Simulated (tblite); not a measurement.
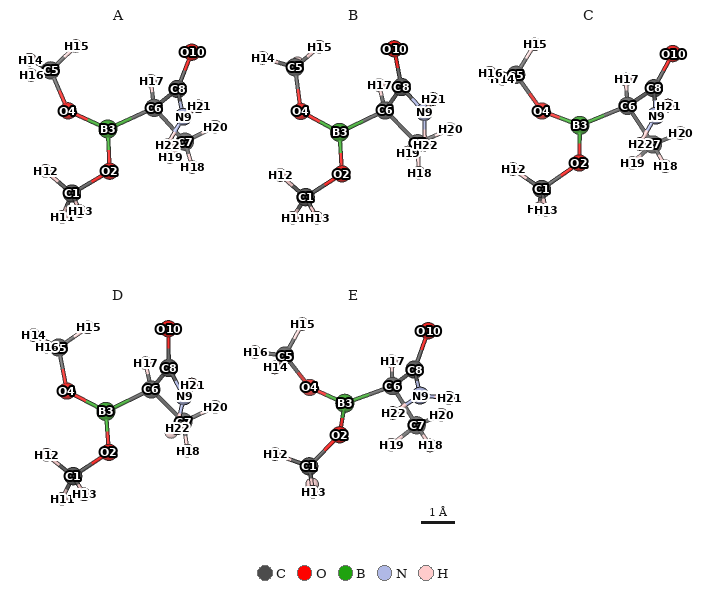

5 geometries from one relaxation of C₅H₁₂BNO₃, in shuffled order. A ball-and-stick model, seen at a tilt.

Method: GFN2-xTB geometry optimisation, gas phase in tblite 0.8.0. 

Put them in the order of the run, from the start to the converged end.

Answer. E, C, A, D, B. They are steps 0, 21, 40, 88, 167, at +47.0 kcal/mol, +13.4 kcal/mol, +3.75 kcal/mol, +0.60 kcal/mol relative to the last. After 167 geometry steps the energy has fallen by 47.0 kcal/mol. The atom that moves furthest after the best rigid fit is H16 (1.42 Å). Largest moves by element: H 1.42 Å, O 1.07 Å, C 0.41 Å, N 0.36 Å, B 0.34 Å. Some distances before and after: B3–O4 1.468 → 1.352 Å, O2–B3 1.433 → 1.353 Å, C8–N9 1.418 → 1.353 Å, C8–O10 1.265 → 1.215 Å. Bond angles that change, for instance: B3–O4–C5 111.3° → 124.3°, O4–B3–C6 116.0° → 124.5°, B3–C6–C7 105.3° → 113.4°. Among other motions, groups turn about O4–C5 by about 120°, B3–O4 by about 100°, C1–O2 by about 45°.

The GFN2-xTB geometry optimisation behind this (22 atoms in its input) took 1.4 s (wall time) on one thread of Arm Neoverse V1, with a peak memory of 0.18 GiB. The host was shared with other jobs, which can slow a run.
